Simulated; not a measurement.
# A ZnSe well between MgS barriers: predicting the first resolved resonance of holes

Set-up. Plane waves with PAW datasets, r2SCAN. Leads and well are ZnSe (zinc blende 111), and the two barriers 4 planes of MgS (zinc blende 111) each, on a net of side 4.059 Å with joins as laid. T(E) is solved on steps of 12.5 meV at the wavevector of the lead's valence edge. E₁ is the first peak that stands 70 % over the least T within 0.2 eV on each side, counted from the lead's edge (half a step before its first open grid energy); L is the number of planes times their mean spacing in the bulk crystal.

Runs in hand:

| planes in the well | L (Å) | E₁ (eV) | height of the peak |
| --- | --- | --- | --- |
| 6 | 9.7 | 0.606 | 1.00 |
| 18 | 29.2 | 0.181 | 0.70 |

Q: A further well has 14 planes, L = 22.7 Å. Take E₁ = A / (L + δ)², the law of a box with a free offset δ in its width, fit A and δ, and predict E₁.

Working: Take u = 1/√E₁: 1.285 and 2.351 eV^−½. The line through the two points has the slope (2.351 − 1.285) / (29.2 − 9.7) = 0.0547 and reaches u = 0 at L = −13.8 Å, so δ = 13.8 Å. At L = 22.7 Å, u = 0.0547 × (22.7 + 13.8) = 1.995, and E₁ = 1/u² = 0.251 eV.

What the calculation gave: The run gave E₁ = 0.244 eV, so the prediction misses by +7 meV, about a grid step or less. With A = π²ħ²/2m = 37.6 eV Å² / m, the slope means m = 37.6 × 0.0547² = 0.11 mₑ along the normal. δ stands for the tails in finite walls, phase shifts and any departure from a parabola together.

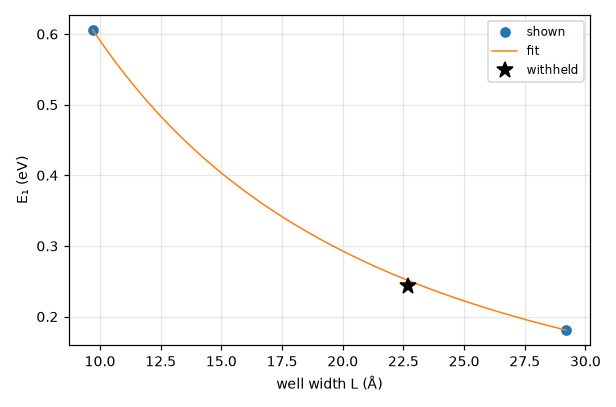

Fit and withheld run.

**Limits.** Semilocal functionals make gaps too small, often by an eV or more, which enters masses and offsets. Heights are maxima on the energy grid, and narrower levels, such as those of heavy bands, can be missed. No spin-orbit coupling. Series are chosen for lead steps under 40 meV (30 for wells), a barrier that blocks and a steady trend in the rows shown; the data set holds 516 series of this kind, and not all pass.

Measured cost of this study's runs, whether or not they are used above (r2SCAN, cutoff 500 eV), all on 4 threads of Intel Xeon Platinum 8488C (Sapphire Rapids), shared host:

| run | formula | atoms | k-mesh | wall time |
| --- | --- | --- | --- | --- |
| cell relaxation | MgS | 6 | 6×6×4 | 9.5 s |
| SCF and bands | MgS | 6 | 8×8×4 | 13 s |
| cell relaxation | ZnSe | 6 | 6×6×4 | 16 s |
| SCF and bands | ZnSe | 6 | 8×8×4 | 18 s |
| SCF and transmission | Mg4Zn9Se9S4 | 26 | 8×8×1 | 1.8 min |
| SCF, transmission and DOS | Mg4Zn9Se9S4 | 26 | 8×8×1 | 2.2 min |
| SCF and transmission | Mg4Zn13Se13S4 | 34 | 8×8×1 | 3.9 min |
| SCF and transmission | Mg4Zn15Se15S4 | 38 | 8×8×1 | 4.8 min |
